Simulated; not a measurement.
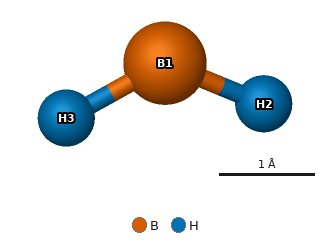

Fig. 1: The structure as given in the input (ball-and-stick view, seen at a tilt; atoms are numbered from 1 in the order of the input).

BH2: single-point calculation

The run: single-point calculation of BH2, multiplicity 2. Method and program: r2SCAN/def2-TZVPP, UKS.

The geometry was optimised with B3LYP/def2-SVP.

The program's output:
```
Functional definition: r2SCAN
  name "r2SCAN"
  parameter k0 = 0.174
  parameter k1 = 0.065
  parameter a1 = 4.9479
  exchange = r2scan_x(k0 = k0, k1 = k1, a1 = a1)
  correlation = r2scan_c
287 factors; their error is unknown
mean field evaluation 1: about -704.6335 eV, gradient 9.1e0 eV
mean field evaluation 2: about -705.0919 eV, gradient 4.5e0 eV
mean field evaluation 4: about -705.2361 eV, gradient 1.4e-1 eV
mean field evaluation 8: about -705.2286 eV, gradient 2.3e-2 eV
mean field evaluation 16: about -704.3280 eV, gradient 7.5e0 eV
mean field -705.22859116 eV, -25.9166727042 hartree, gradient 7.3e-5 eV, S^2 0.753244; 2 other end points of the search recorded, 0 dependent functions left out
reference -705.22860460 eV, -25.9166731979 hartree; 4, 3 occupied and 55, 56 virtual orbitals, 287 factors
Total energy: -705.22860460 eV, -25.9166731979 hartree
```

This output came from the following input.

Input:
```yaml
crystal:
  periodic: [false, false, false]
  atoms:
    - {symbol: B, position_ang: [-0.233478, 0.469657, -0.362691]}
    - {symbol: H, position_ang: [-0.750663, 0.143371, -1.398711]}
    - {symbol: H, position_ang: [-0.105259, 1.569673, 0.107201]}
basis:
  gaussian: {orbitals: def2-TZVPP}
total_charge: 0
magnetization: {spin_polarized: true, initial_magnetization: 1}
hamiltonian: {xc: r2scan}
```

Launched with:
```bash
dft run job.yaml --threads 1 --pin off --max-ram 3480MiB --events-out events.jsonl --progress --plain --runs-dir runs
```

Key numbers:

| quantity | value |
| --- | --- |
| outcome | converged |
| total energy | −25.916673 hartree |
| basis functions | 59 |
| ⟨S²⟩ | 0.753 |
| SCF solution under orbital rotations | stable |
| hardware | 1 thread of Arm Neoverse V1, 112 GiB of memory available, shared host |
| wall time | 1.5 s |
| peak memory | 0.09 GiB |
